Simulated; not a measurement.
AlAgC6N6

The calculation's input:

```
crystal:
  lattice:
    - [0.0, 5.3541834444, 5.3541834444]
    - [5.3541834444, 0.0, 5.3541834444]
    - [5.3541834444, 5.3541834444, 0.0]
  atoms:
    - { symbol: Al, position: [0.5, 0.5, 0.5] }
    - { symbol: Ag, position: [0.0, 0.0, 0.0], spin: 0.8 }
    - { symbol: C, position: [0.7930196356, 0.2069803644, 0.2069803644] }
    - { symbol: C, position: [0.2069803644, 0.7930196356, 0.2069803644] }
    - { symbol: C, position: [0.2069803644, 0.2069803644, 0.7930196356] }
    - { symbol: C, position: [0.2069803644, 0.7930196356, 0.7930196356] }
    - { symbol: C, position: [0.7930196356, 0.2069803644, 0.7930196356] }
    - { symbol: C, position: [0.7930196356, 0.7930196356, 0.2069803644] }
    - { symbol: "N", position: [0.6844837926, 0.3155162074, 0.3155162074] }
    - { symbol: "N", position: [0.3155162074, 0.6844837926, 0.3155162074] }
    - { symbol: "N", position: [0.3155162074, 0.3155162074, 0.6844837926] }
    - { symbol: "N", position: [0.3155162074, 0.6844837926, 0.6844837926] }
    - { symbol: "N", position: [0.6844837926, 0.3155162074, 0.6844837926] }
    - { symbol: "N", position: [0.6844837926, 0.6844837926, 0.3155162074] }
basis:
  ecutwfc: 420
kpoints:
  mp_grid: { grid: [6, 6, 6] }
  band_path:
    path:
      - [[0.0, 0.0, 0.0], [0.5, 0.0, 0.5], [0.625, 0.25, 0.625]]
      - [[0.375, 0.375, 0.75], [0.0, 0.0, 0.0], [0.5, 0.5, 0.5], [0.5, 0.25, 0.75], [0.5, 0.0, 0.5]]
    npoints: 10
hamiltonian:
  xc: pbe
scf:
  occupations: { method: gaussian, width: 0.02 }
  n_extra_bands: 35
output:
  forces: true
  stress: true
  eigenvalues: true
  populations: true
  dos: { projected: true, de: 0.02, nscf_kmesh: { grid: [9, 9, 9] } }
  bader: false
  write_density: true
  write_potential: true
  elf: true
  volumetric_format: npy
magnetization:
  spin_polarized: true
checkpoint:
  read: start.run
  write: ck
  compress: false
  write_wavefunctions: false
  write_every: 100000
```

Run with:

```sh
dft run input.yaml --threads 1 --pin off --max-ram 2560MiB --backend cpu --events-out ev --progress --plain --runs-dir out
```

Below, planes, directions and counts refer to the conventional cell (a = 10.71 Å, b = 10.71 Å, c = 10.71 Å, α = 90.00°, β = 90.00°, γ = 90.00°).

Space group Fm-3m; a structure generated by program, which may or may not match a known phase; spin-polarised.

All numbers below come from an electronic-structure code, DFT PBE, scalar-relativistic, plane waves, PAW.

**What will maps of the valence pseudo-density, electron localisation function and spin density show?**

C–N (1.16 Å): ρ at the midpoint is about 3.5 e/Å³; the ELF peaks at about 0.85 between the atoms (inside overlapping PAW spheres, so only a guide) (a multiple bond).
Al–N (1.98 Å): ρ is about 0.55 e/Å³ halfway; the ELF peaks at about 0.95 in the valence shell of N, 0.7 Å from its nucleus, and is about 0.90 at the midpoint.
Ag–C (2.22 Å): the density is about 0.57 e/Å³ at the midpoint; the ELF peaks at about 0.95 in the valence shell of C, 0.6 Å from its nucleus, and is about 0.20 at the midpoint.
The largest spin moments sit on Ag: +0.7 μB (×4) in one cell of 56 atoms, with smaller moments on other sites: C (up to +0.07 μB): parallel main moments, as they must be, since the calculation's own cell holds one magnetic site. The cell of the calculation (14 atoms) carries 2.0 μB of net spin moment.

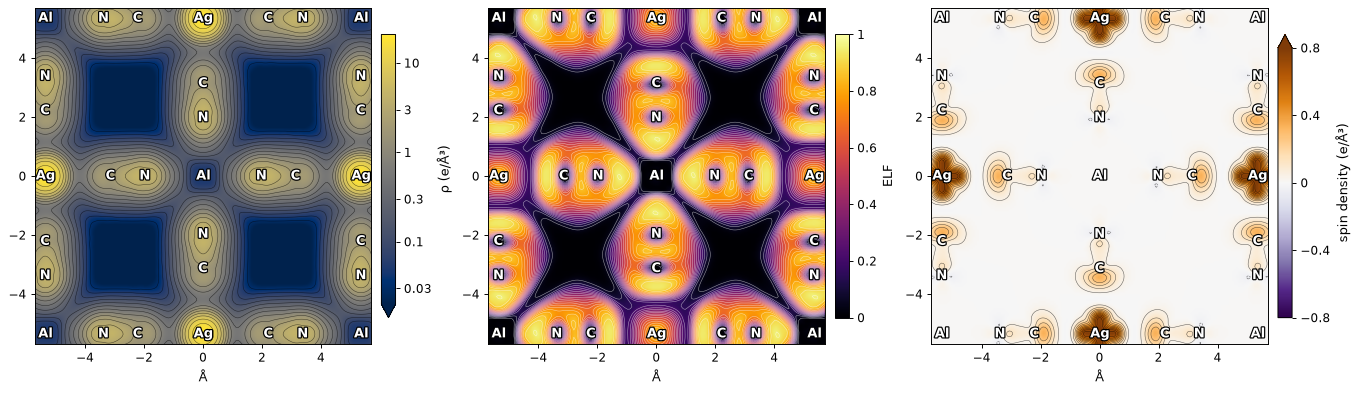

Computed valence pseudo-density, electron localisation function and spin density on the (001) plane of the conventional cell, in this order. 

The density is the valence pseudo-density of a PAW calculation; it isn't the true density close to the nuclei.

The run behind this (14 atoms in its input, 3 SCF iterations) took 6.3 min of wall time on one thread of Arm Neoverse N1, with a peak memory of 1.4 GiB. The host was shared with other jobs. The program was a development build.
